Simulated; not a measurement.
Molecular dynamics of GeH$_{6}$O (part 1 of 3)

System: GeH$_{6}$O.
Method: RKS PBE/def2-SVP.

It belongs to a series of runs on one base structure; here: dynamics from the highest image of the converged band. Figures and captions count atoms from 1; the log counts them from 0 in places.

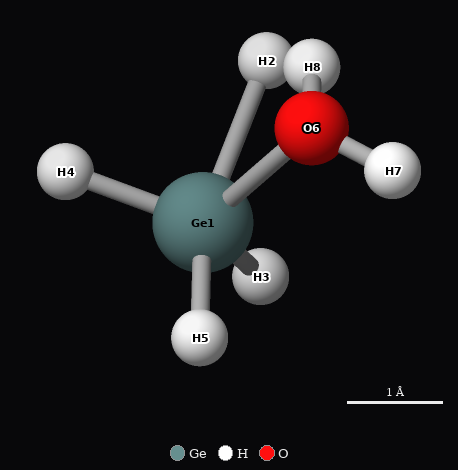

Figure 1. The input geometry (ball-and-stick view, seen at a tilt; atoms are numbered from 1 in the order of the input). Sticks mark near contacts. Bond lengths as drawn: Ge–H 1.55 to 1.92 Å, Ge–O 2.06 Å and H–O 0.98 to 1.19 Å.

Input file:
```yaml
crystal:
  periodic: [false, false, false]
  atoms:
    - { symbol: Ge, position_ang: [-0.203053, 0.050185, -0.194436] }
    - { symbol: H, position_ang: [-0.243503, 0.681843, 1.619026] }
    - { symbol: H, position_ang: [1.128832, -0.651211, 0.189307] }
    - { symbol: H, position_ang: [-0.074704, 1.50819, -0.695069] }
    - { symbol: H, position_ang: [-0.788473, -0.793971, -1.385514] }
    - { symbol: O, position_ang: [-1.95957, -0.324953, 0.809469] }
    - { symbol: H, position_ang: [-2.124846, -1.279532, 0.969702] }
    - { symbol: H, position_ang: [-1.200682, 0.179751, 1.574017] }
basis:
  gaussian: { orbitals: def2-SVP }
hamiltonian:
  xc: pbe
md:
  timestep: 0.5
  n_steps: 200
  ensemble: nve
  temperature: 100.0
  initial_velocities: maxwell_boltzmann
  seed: 3554
```

Launched with:
```bash
dft run input.yaml --threads 2 --pin off --max-ram 3072MiB --backend cpu --events-out ev --progress --plain --runs-dir out
```

What the program printed:
```
Engine: dft, aarch64-unknown-linux-gnu
Functional definition: PBE
  parameter kappa = 0.804
  parameter beta = 0.06672455060314922
  exchange = pbe_x(kappa = kappa, mu = beta*pi^2/3)
  correlation = pbe_c(beta = beta)
842 factors; their error is unknown
mean field evaluation 1: about -58636.2208 eV, gradient 5.3e1 eV
mean field evaluation 2: about -58605.2843 eV, gradient 1.3e2 eV
mean field evaluation 4: about -58640.7928 eV, gradient 6.4e0 eV
mean field evaluation 8: about -58640.8013 eV, gradient 1.4e-1 eV
mean field evaluation 16: about -58640.8013 eV, gradient 1.5e-5 eV
mean field -58640.80133885 eV, -2155.0097010399 hartree, gradient 1.5e-5 eV, S^2 0.000000; 0 other end points of the search recorded, 0 dependent functions left out
the calculation of the forces begins
reference -58640.80137177 eV, -2155.0097022497 hartree; 23, 23 occupied and 53, 53 virtual orbitals, 842 factors
md step     0: t =     0.00 fs  T =   100.0 K  F+E_penalty+E_count = -58640.80133885 eV  E_kin = 0.077556 eV  conserved = -58640.72378285 eV  (25 SCF iters)
these checks for a lower state are left out or cut short: starts, cluster_reference, orbital_swaps, neighbouring_geometries, increment
842 factors; their error is unknown
mean field -58640.80006311 eV, -2155.0096541573 hartree, gradient 9.3e-6 eV, S^2 0.000000; 0 other end points of the search recorded, 0 dependent functions left out
the calculation of the forces begins
reference -58640.80009606 eV, -2155.0096553684 hartree; 23, 23 occupied and 53, 53 virtual orbitals, 842 factors
md step     1: t =     0.50 fs  T =    98.4 K  F+E_penalty+E_count = -58640.80006311 eV  E_kin = 0.076296 eV  conserved = -58640.72376670 eV  (29 SCF iters)
[... from here on the SCF iterations and repeated set-up lines of each step are left out, up to the last step ...]
md step     2: t =     1.00 fs  T =    93.7 K  F+E_penalty+E_count = -58640.79641081 eV  E_kin = 0.072682 eV  conserved = -58640.72372913 eV  (29 SCF iters)
md step     3: t =     1.50 fs  T =    86.8 K  F+E_penalty+E_count = -58640.79096625 eV  E_kin = 0.067289 eV  conserved = -58640.72367717 eV  (29 SCF iters)
md step     4: t =     2.00 fs  T =    78.6 K  F+E_penalty+E_count = -58640.78454673 eV  E_kin = 0.060926 eV  conserved = -58640.72362047 eV  (29 SCF iters)
md step     5: t =     2.50 fs  T =    70.3 K  F+E_penalty+E_count = -58640.77806322 eV  E_kin = 0.054498 eV  conserved = -58640.72356512 eV  (29 SCF iters)
md step     6: t =     3.00 fs  T =    63.0 K  F+E_penalty+E_count = -58640.77239945 eV  E_kin = 0.048881 eV  conserved = -58640.72351798 eV  (29 SCF iters)
md step     7: t =     3.50 fs  T =    57.8 K  F+E_penalty+E_count = -58640.76831186 eV  E_kin = 0.044829 eV  conserved = -58640.72348260 eV  (29 SCF iters)
md step     8: t =     4.00 fs  T =    55.3 K  F+E_penalty+E_count = -58640.76637460 eV  E_kin = 0.042915 eV  conserved = -58640.72345941 eV  (29 SCF iters)
md step     9: t =     4.50 fs  T =    56.1 K  F+E_penalty+E_count = -58640.76696548 eV  E_kin = 0.043518 eV  conserved = -58640.72344766 eV  (29 SCF iters)
md step    10: t =     5.00 fs  T =    60.4 K  F+E_penalty+E_count = -58640.77027917 eV  E_kin = 0.046834 eV  conserved = -58640.72344565 eV  (29 SCF iters)
md step    11: t =     5.50 fs  T =    68.2 K  F+E_penalty+E_count = -58640.77635405 eV  E_kin = 0.052902 eV  conserved = -58640.72345167 eV  (29 SCF iters)
md step    12: t =     6.00 fs  T =    79.5 K  F+E_penalty+E_count = -58640.78509785 eV  E_kin = 0.061633 eV  conserved = -58640.72346530 eV  (28 SCF iters)
md step    13: t =     6.50 fs  T =    93.9 K  F+E_penalty+E_count = -58640.79630283 eV  E_kin = 0.072817 eV  conserved = -58640.72348596 eV  (28 SCF iters)
md step    14: t =     7.00 fs  T =   111.1 K  F+E_penalty+E_count = -58640.80965972 eV  E_kin = 0.086148 eV  conserved = -58640.72351155 eV  (28 SCF iters)
md step    15: t =     7.50 fs  T =   130.6 K  F+E_penalty+E_count = -58640.82478703 eV  E_kin = 0.101249 eV  conserved = -58640.72353756 eV  (27 SCF iters)
md step    16: t =     8.00 fs  T =   151.8 K  F+E_penalty+E_count = -58640.84129666 eV  E_kin = 0.117737 eV  conserved = -58640.72356011 eV  (27 SCF iters)
md step    17: t =     8.50 fs  T =   174.5 K  F+E_penalty+E_count = -58640.85888736 eV  E_kin = 0.135317 eV  conserved = -58640.72357027 eV  (26 SCF iters)
md step    18: t =     9.00 fs  T =   198.4 K  F+E_penalty+E_count = -58640.87747112 eV  E_kin = 0.153910 eV  conserved = -58640.72356143 eV  (27 SCF iters)
md step    19: t =     9.50 fs  T =   224.0 K  F+E_penalty+E_count = -58640.89727781 eV  E_kin = 0.173747 eV  conserved = -58640.72353051 eV  (27 SCF iters)
md step    20: t =    10.00 fs  T =   252.0 K  F+E_penalty+E_count = -58640.91890253 eV  E_kin = 0.195421 eV  conserved = -58640.72348115 eV  (26 SCF iters)
md step    21: t =    10.50 fs  T =   283.5 K  F+E_penalty+E_count = -58640.94325594 eV  E_kin = 0.219833 eV  conserved = -58640.72342303 eV  (27 SCF iters)
md step    22: t =    11.00 fs  T =   319.8 K  F+E_penalty+E_count = -58640.97141360 eV  E_kin = 0.248042 eV  conserved = -58640.72337112 eV  (27 SCF iters)
md step    23: t =    11.50 fs  T =   362.4 K  F+E_penalty+E_count = -58641.00438910 eV  E_kin = 0.281048 eV  conserved = -58640.72334080 eV  (27 SCF iters)
md step    24: t =    12.00 fs  T =   412.0 K  F+E_penalty+E_count = -58641.04290049 eV  E_kin = 0.319559 eV  conserved = -58640.72334182 eV  (26 SCF iters)
md step    25: t =    12.50 fs  T =   469.1 K  F+E_penalty+E_count = -58641.08722007 eV  E_kin = 0.363847 eV  conserved = -58640.72337331 eV  (26 SCF iters)
md step    26: t =    13.00 fs  T =   533.5 K  F+E_penalty+E_count = -58641.13718056 eV  E_kin = 0.413758 eV  conserved = -58640.72342283 eV  (26 SCF iters)
md step    27: t =    13.50 fs  T =   604.5 K  F+E_penalty+E_count = -58641.19233854 eV  E_kin = 0.468864 eV  conserved = -58640.72347445 eV  (26 SCF iters)
md step    28: t =    14.00 fs  T =   681.6 K  F+E_penalty+E_count = -58641.25217787 eV  E_kin = 0.528656 eV  conserved = -58640.72352188 eV  (27 SCF iters)
md step    29: t =    14.50 fs  T =   764.1 K  F+E_penalty+E_count = -58641.31616340 eV  E_kin = 0.592586 eV  conserved = -58640.72357785 eV  (27 SCF iters)
md step    30: t =    15.00 fs  T =   850.8 K  F+E_penalty+E_count = -58641.38353017 eV  E_kin = 0.659865 eV  conserved = -58640.72366537 eV  (26 SCF iters)
md step    31: t =    15.50 fs  T =   940.2 K  F+E_penalty+E_count = -58641.45294430 eV  E_kin = 0.729150 eV  conserved = -58640.72379444 eV  (27 SCF iters)
md step    32: t =    16.00 fs  T =  1029.5 K  F+E_penalty+E_count = -58641.52238268 eV  E_kin = 0.798439 eV  conserved = -58640.72394346 eV  (27 SCF iters)
md step    33: t =    16.50 fs  T =  1115.9 K  F+E_penalty+E_count = -58641.58949086 eV  E_kin = 0.865424 eV  conserved = -58640.72406715 eV  (27 SCF iters)
md step    34: t =    17.00 fs  T =  1196.8 K  F+E_penalty+E_count = -58641.65229843 eV  E_kin = 0.928175 eV  conserved = -58640.72412299 eV  (28 SCF iters)
md step    35: t =    17.50 fs  T =  1271.1 K  F+E_penalty+E_count = -58641.70987678 eV  E_kin = 0.985778 eV  conserved = -58640.72409850 eV  (27 SCF iters)
md step    36: t =    18.00 fs  T =  1339.1 K  F+E_penalty+E_count = -58641.76255494 eV  E_kin = 1.038541 eV  conserved = -58640.72401393 eV  (27 SCF iters)
md step    37: t =    18.50 fs  T =  1402.5 K  F+E_penalty+E_count = -58641.81162062 eV  E_kin = 1.087710 eV  conserved = -58640.72391045 eV  (26 SCF iters)
md step    38: t =    19.00 fs  T =  1463.3 K  F+E_penalty+E_count = -58641.85868874 eV  E_kin = 1.134856 eV  conserved = -58640.72383245 eV  (26 SCF iters)
md step    39: t =    19.50 fs  T =  1523.0 K  F+E_penalty+E_count = -58641.90501538 eV  E_kin = 1.181207 eV  conserved = -58640.72380877 eV  (26 SCF iters)
md step    40: t =    20.00 fs  T =  1582.3 K  F+E_penalty+E_count = -58641.95101841 eV  E_kin = 1.227171 eV  conserved = -58640.72384708 eV  (27 SCF iters)
md step    41: t =    20.50 fs  T =  1640.4 K  F+E_penalty+E_count = -58641.99616231 eV  E_kin = 1.272235 eV  conserved = -58640.72392682 eV  (26 SCF iters)
md step    42: t =    21.00 fs  T =  1695.9 K  F+E_penalty+E_count = -58642.03928646 eV  E_kin = 1.315282 eV  conserved = -58640.72400436 eV  (26 SCF iters)
md step    43: t =    21.50 fs  T =  1747.4 K  F+E_penalty+E_count = -58642.07927687 eV  E_kin = 1.355243 eV  conserved = -58640.72403352 eV  (26 SCF iters)
md step    44: t =    22.00 fs  T =  1794.5 K  F+E_penalty+E_count = -58642.11575249 eV  E_kin = 1.391755 eV  conserved = -58640.72399789 eV  (26 SCF iters)
md step    45: t =    22.50 fs  T =  1837.8 K  F+E_penalty+E_count = -58642.14927636 eV  E_kin = 1.425342 eV  conserved = -58640.72393414 eV  (26 SCF iters)
md step    46: t =    23.00 fs  T =  1878.5 K  F+E_penalty+E_count = -58642.18077655 eV  E_kin = 1.456861 eV  conserved = -58640.72391517 eV  (26 SCF iters)
md step    47: t =    23.50 fs  T =  1916.6 K  F+E_penalty+E_count = -58642.21046528 eV  E_kin = 1.486476 eV  conserved = -58640.72398926 eV  (26 SCF iters)
md step    48: t =    24.00 fs  T =  1950.8 K  F+E_penalty+E_count = -58642.23713277 eV  E_kin = 1.513000 eV  conserved = -58640.72413306 eV  (25 SCF iters)
md step    49: t =    24.50 fs  T =  1978.2 K  F+E_penalty+E_count = -58642.25850348 eV  E_kin = 1.534234 eV  conserved = -58640.72426900 eV  (25 SCF iters)
md step    50: t =    25.00 fs  T =  1996.1 K  F+E_penalty+E_count = -58642.27241837 eV  E_kin = 1.548094 eV  conserved = -58640.72432426 eV  (25 SCF iters)
md step    51: t =    25.50 fs  T =  2003.3 K  F+E_penalty+E_count = -58642.27794203 eV  E_kin = 1.553662 eV  conserved = -58640.72428046 eV  (25 SCF iters)
md step    52: t =    26.00 fs  T =  2000.5 K  F+E_penalty+E_count = -58642.27568184 eV  E_kin = 1.551512 eV  conserved = -58640.72417025 eV  (26 SCF iters)
md step    53: t =    26.50 fs  T =  1989.9 K  F+E_penalty+E_count = -58642.26731276 eV  E_kin = 1.543267 eV  conserved = -58640.72404587 eV  (24 SCF iters)
md step    54: t =    27.00 fs  T =  1973.8 K  F+E_penalty+E_count = -58642.25475122 eV  E_kin = 1.530797 eV  conserved = -58640.72395400 eV  (25 SCF iters)
md step    55: t =    27.50 fs  T =  1954.1 K  F+E_penalty+E_count = -58642.23942138 eV  E_kin = 1.515504 eV  conserved = -58640.72391747 eV  (24 SCF iters)
md step    56: t =    28.00 fs  T =  1931.5 K  F+E_penalty+E_count = -58642.22189228 eV  E_kin = 1.497961 eV  conserved = -58640.72393106 eV  (24 SCF iters)
md step    57: t =    28.50 fs  T =  1905.7 K  F+E_penalty+E_count = -58642.20197702 eV  E_kin = 1.478015 eV  conserved = -58640.72396186 eV  (24 SCF iters)
md step    58: t =    29.00 fs  T =  1876.4 K  F+E_penalty+E_count = -58642.17925808 eV  E_kin = 1.455295 eV  conserved = -58640.72396331 eV  (25 SCF iters)
md step    59: t =    29.50 fs  T =  1843.7 K  F+E_penalty+E_count = -58642.15381101 eV  E_kin = 1.429909 eV  conserved = -58640.72390193 eV  (24 SCF iters)
md step    60: t =    30.00 fs  T =  1808.9 K  F+E_penalty+E_count = -58642.12668888 eV  E_kin = 1.402899 eV  conserved = -58640.72379002 eV  (23 SCF iters)
md step    61: t =    30.50 fs  T =  1774.2 K  F+E_penalty+E_count = -58642.09969090 eV  E_kin = 1.375997 eV  conserved = -58640.72369386 eV  (23 SCF iters)
md step    62: t =    31.00 fs  T =  1741.5 K  F+E_penalty+E_count = -58642.07435241 eV  E_kin = 1.350666 eV  conserved = -58640.72368681 eV  (24 SCF iters)
md step    63: t =    31.50 fs  T =  1711.1 K  F+E_penalty+E_count = -58642.05084335 eV  E_kin = 1.327060 eV  conserved = -58640.72378377 eV  (24 SCF iters)
md step    64: t =    32.00 fs  T =  1681.1 K  F+E_penalty+E_count = -58642.02775048 eV  E_kin = 1.303831 eV  conserved = -58640.72391987 eV  (25 SCF iters)
md step    65: t =    32.50 fs  T =  1649.2 K  F+E_penalty+E_count = -58642.00304585 eV  E_kin = 1.279044 eV  conserved = -58640.72400148 eV  (25 SCF iters)
md step    66: t =    33.00 fs  T =  1613.7 K  F+E_penalty+E_count = -58641.97549811 eV  E_kin = 1.251522 eV  conserved = -58640.72397566 eV  (24 SCF iters)
md step    67: t =    33.50 fs  T =  1575.2 K  F+E_penalty+E_count = -58641.94549846 eV  E_kin = 1.221642 eV  conserved = -58640.72385683 eV  (24 SCF iters)
md step    68: t =    34.00 fs  T =  1535.9 K  F+E_penalty+E_count = -58641.91488244 eV  E_kin = 1.191180 eV  conserved = -58640.72370221 eV  (24 SCF iters)
md step    69: t =    34.50 fs  T =  1498.9 K  F+E_penalty+E_count = -58641.88606405 eV  E_kin = 1.162490 eV  conserved = -58640.72357437 eV  (24 SCF iters)
md step    70: t =    35.00 fs  T =  1466.7 K  F+E_penalty+E_count = -58641.86106178 eV  E_kin = 1.137549 eV  conserved = -58640.72351310 eV  (23 SCF iters)
md step    71: t =    35.50 fs  T =  1440.7 K  F+E_penalty+E_count = -58641.84086556 eV  E_kin = 1.117341 eV  conserved = -58640.72352420 eV  (23 SCF iters)
md step    72: t =    36.00 fs  T =  1420.6 K  F+E_penalty+E_count = -58641.82534478 eV  E_kin = 1.101765 eV  conserved = -58640.72357928 eV  (24 SCF iters)
md step    73: t =    36.50 fs  T =  1405.5 K  F+E_penalty+E_count = -58641.81370159 eV  E_kin = 1.090074 eV  conserved = -58640.72362728 eV  (24 SCF iters)
md step    74: t =    37.00 fs  T =  1394.7 K  F+E_penalty+E_count = -58641.80527751 eV  E_kin = 1.081662 eV  conserved = -58640.72361570 eV  (24 SCF iters)
md step    75: t =    37.50 fs  T =  1388.4 K  F+E_penalty+E_count = -58641.80032293 eV  E_kin = 1.076792 eV  conserved = -58640.72353086 eV  (24 SCF iters)
md step    76: t =    38.00 fs  T =  1388.4 K  F+E_penalty+E_count = -58641.80017566 eV  E_kin = 1.076756 eV  conserved = -58640.72341928 eV  (24 SCF iters)
md step    77: t =    38.50 fs  T =  1396.6 K  F+E_penalty+E_count = -58641.80651992 eV  E_kin = 1.083151 eV  conserved = -58640.72336875 eV  (24 SCF iters)
md step    78: t =    39.00 fs  T =  1414.0 K  F+E_penalty+E_count = -58641.82005696 eV  E_kin = 1.096614 eV  conserved = -58640.72344340 eV  (24 SCF iters)
md step    79: t =    39.50 fs  T =  1438.9 K  F+E_penalty+E_count = -58641.83957625 eV  E_kin = 1.115954 eV  conserved = -58640.72362243 eV  (25 SCF iters)
md step    80: t =    40.00 fs  T =  1467.9 K  F+E_penalty+E_count = -58641.86226090 eV  E_kin = 1.138443 eV  conserved = -58640.72381772 eV  (23 SCF iters)
md step    81: t =    40.50 fs  T =  1497.1 K  F+E_penalty+E_count = -58641.88501579 eV  E_kin = 1.161075 eV  conserved = -58640.72394085 eV  (24 SCF iters)
md step    82: t =    41.00 fs  T =  1523.9 K  F+E_penalty+E_count = -58641.90582040 eV  E_kin = 1.181860 eV  conserved = -58640.72396015 eV  (23 SCF iters)
md step    83: t =    41.50 fs  T =  1547.7 K  F+E_penalty+E_count = -58641.92425628 eV  E_kin = 1.200354 eV  conserved = -58640.72390259 eV  (24 SCF iters)
md step    84: t =    42.00 fs  T =  1569.6 K  F+E_penalty+E_count = -58641.94112342 eV  E_kin = 1.217299 eV  conserved = -58640.72382408 eV  (24 SCF iters)
md step    85: t =    42.50 fs  T =  1590.9 K  F+E_penalty+E_count = -58641.95758545 eV  E_kin = 1.233810 eV  conserved = -58640.72377518 eV  (23 SCF iters)
md step    86: t =    43.00 fs  T =  1612.5 K  F+E_penalty+E_count = -58641.97436373 eV  E_kin = 1.250581 eV  conserved = -58640.72378261 eV  (23 SCF iters)
md step    87: t =    43.50 fs  T =  1634.3 K  F+E_penalty+E_count = -58641.99131293 eV  E_kin = 1.267473 eV  conserved = -58640.72384001 eV  (24 SCF iters)
md step    88: t =    44.00 fs  T =  1655.1 K  F+E_penalty+E_count = -58642.00752154 eV  E_kin = 1.283611 eV  conserved = -58640.72391037 eV  (24 SCF iters)
md step    89: t =    44.50 fs  T =  1673.6 K  F+E_penalty+E_count = -58642.02189356 eV  E_kin = 1.297952 eV  conserved = -58640.72394202 eV  (23 SCF iters)
```

Timing: the PBE/def2-SVP dynamics run behind this (8 atoms in its input) needed 2.6 min of wall time on 2 threads of Arm Neoverse V1, with a peak memory of 0.15 GiB. The host was shared with other jobs. The program was a development build.
